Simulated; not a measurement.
# CH7BBrN: the cost of one run

Program: an electronic-structure code. Level of theory: RKS PBE0-D4/def2-SVP. These are calculated values, not measurements.

### 1 The starting structure

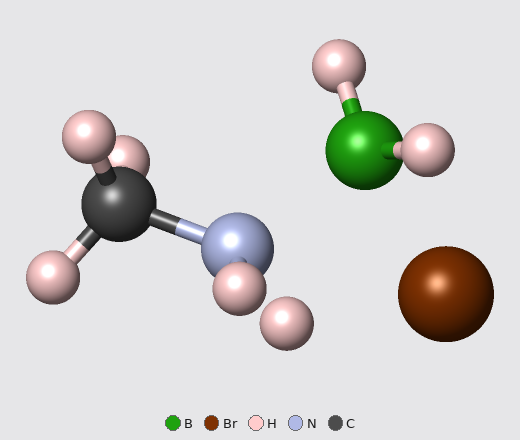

Start, viewed from a chosen angle; boron green, bromine brown, hydrogen pink, nitrogen light blue, carbon dark grey.

Coordinates:

```xyz
11

B    -0.7232   -0.5647   -1.1347
Br    0.0225    1.2558   -2.4741
H     0.0219   -1.4374   -1.3177
H    -1.8770   -0.6273   -1.2608
H     0.1626    1.3490   -0.4873
N    -0.2671    0.3862    0.3262
C     0.7388   -0.1600    1.2121
H    -1.0868    0.7184    0.8185
H     1.5866   -0.5047    0.6245
H     1.0839    0.5936    1.9238
H     0.3377   -1.0089    1.7695
```

### 2 Pulling towards end A

Springs on the bonds that form and break draw the guess towards this end; the thresholds are loose.

input.yaml

```yaml
crystal:
  periodic: [false, false, false]
  atoms:
    - { symbol: B, position_ang: [-0.7232, -0.5647, -1.1347] }
    - { symbol: Br, position_ang: [0.0225, 1.2558, -2.4741] }
    - { symbol: H, position_ang: [0.0219, -1.4374, -1.3177] }
    - { symbol: H, position_ang: [-1.877, -0.6273, -1.2608] }
    - { symbol: H, position_ang: [0.1626, 1.349, -0.4873] }
    - { symbol: "N", position_ang: [-0.2671, 0.3862, 0.3262] }
    - { symbol: C, position_ang: [0.7388, -0.16, 1.2121] }
    - { symbol: H, position_ang: [-1.0868, 0.7184, 0.8185] }
    - { symbol: H, position_ang: [1.5866, -0.5047, 0.6245] }
    - { symbol: H, position_ang: [1.0839, 0.5936, 1.9238] }
    - { symbol: H, position_ang: [0.3377, -1.0089, 1.7695] }
basis:
  gaussian: { orbitals: def2-SVP }
hamiltonian:
  xc: pbe0
  dispersion: d4
relax:
  f_tol: 0.15
  max_steps: 25
  restrain:
    - { distance: [0, 5], at: 2.85, k: 30.0 }
    - { distance: [4, 1], at: 2.81, k: 30.0 }
    - { distance: [0, 1], at: 2.04, k: 30.0 }
    - { distance: [4, 5], at: 1.02, k: 30.0 }
```

The run is started by

```sh
$ dft run input.yaml --threads 2 --pin off --max-ram 3072MiB --backend cpu --events-out ev --progress --plain --runs-dir out
```

**Question.** How long does this run take on 2 threads of AMD EPYC 9R45 (Zen 5), shared host, and how much memory does it need?

About 13 s, with a peak of 0.27 GiB.
